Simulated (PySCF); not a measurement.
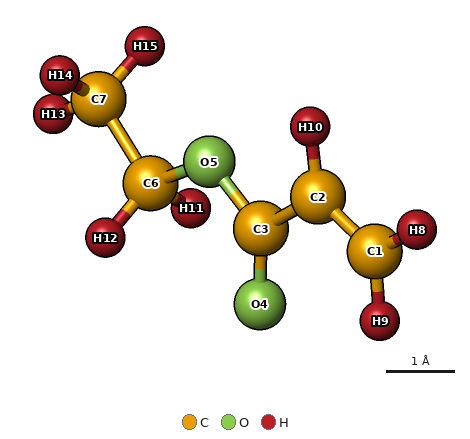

The structure (ball-and-stick view, seen at a tilt; atoms are numbered from 1 in the order of the input). Bond lengths as drawn: C–C 1.32 to 1.52 Å, C–H 1.08 to 1.10 Å and C–O 1.21 to 1.43 Å.

**NMR shielding calculation, with input and output: C$_{5}$H$_{8}$O$_{2}$**

System: C$_{5}$H$_{8}$O$_{2}$ (ethyl acrylate), SMILES C=CC(=O)OCC.
Method: GIAO KT3/6-311+G(2d,p) NMR shielding, non-relativistic, gas phase (PySCF 2.14.0).

The run did not end well. The geometry comes from this level: GFN2-xTB.

## The input
```
{"job": {"kind": "nmr", "xc": "KT3", "basis": "6-311+G(2d,p)", "pop": false, "scf": {"max_cycle": 2}}, "charge": 0, "multiplicity": 1}
C      3.244995     0.263243    -0.023375
C      1.977317     0.610678    -0.186739
C      0.876946    -0.318654     0.151647
O      1.009796    -1.435277     0.588434
O     -0.311474     0.246712    -0.092883
C     -1.465201    -0.543665     0.191222
C     -2.697365     0.271797    -0.152030
H      4.060037     0.924366    -0.263353
H      3.490905    -0.712891     0.362433
H      1.671430     1.572784    -0.568588
H     -1.416499    -1.465775    -0.399443
H     -1.450857    -0.821613     1.251438
H     -3.590597    -0.308607     0.058948
H     -2.717348     1.184159     0.437884
H     -2.686498     0.540732    -1.204851
```

The first line tells a small driver script what to run in PySCF; the rest is the geometry in Å.

Hardware: 1 CPU thread, shared host.

Launched with:
```bash
OMP_NUM_THREADS=1 python <driver script> task.json out
```

## What the program printed
```
final grid: 121432 points
cycle   1  E = -350.8555742905  dE =  8.827e-01  |g| = 1.098e+00  |ddm| = 3.476e+00
cycle   2  E = -349.8346272787  dE =  1.021e+00  |g| = 2.385e+00  |ddm| = 3.554e+01
SCF not converged, last energy = -349.8346272787
```

## What the run reported

```json
{"quantity": "outcome", "value": "not converged"}
{"quantity": "total energy", "value": "−349.834627 hartree"}
{"quantity": "HOMO", "value": "−1.15 eV"}
{"quantity": "LUMO", "value": "−0.64 eV"}
{"quantity": "dipole moment", "value": "7.36 D"}
{"quantity": "wall time", "value": "8.7 s"}
{"quantity": "peak memory", "value": "0.61 GiB"}
```

## Diagnosis

Some settings of this run were drawn to be unusual or wrong. The run did not converge. At least one of its steps failed, so the values that rest on that step are not results.

Hardware used: one thread of Arm Neoverse V1. The machine was shared with other jobs.
